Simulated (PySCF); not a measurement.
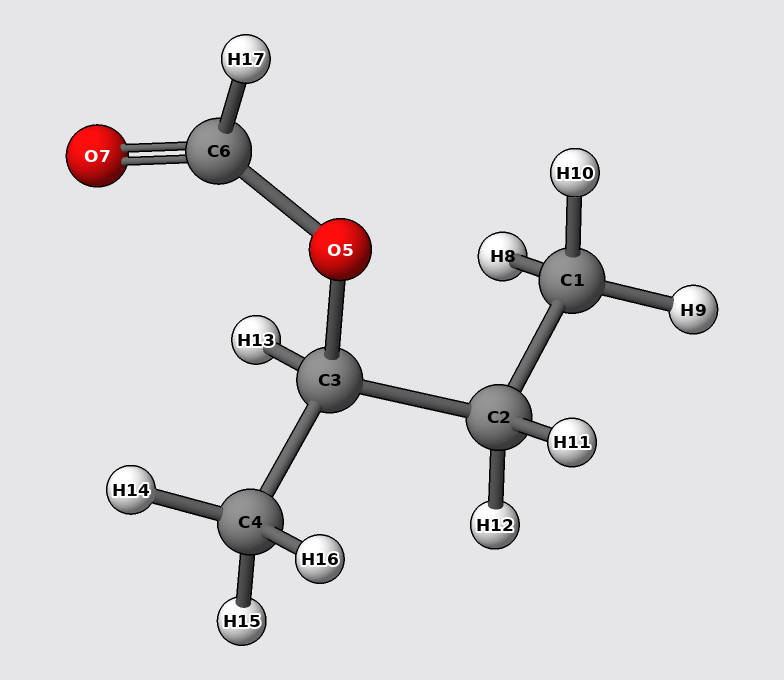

The questions are on isotropic NMR shieldings of the C atoms. The computed structure is the end point of a GFN2-xTB optimisation. No frequency run is at hand to confirm it as a minimum. Properties computed with GIAO PBE0/pcSseg-1 NMR shielding, non-relativistic, gas phase (PySCF 2.14.0).

Give the isotropic NMR shieldings of the C atoms atom by atom.

```tsv
atom	σ (ppm)
C1	173.6
C2	153.7
C3	112.7
C4	163.8
C6	21.3
```

The PBE0/pcSseg-1 NMR shielding run behind this (17 atoms in its input) took 25 s (wall time) on one thread of Intel Xeon Platinum 8488C, with a peak memory of 0.76 GiB. The host was shared with other jobs, which can slow a run.
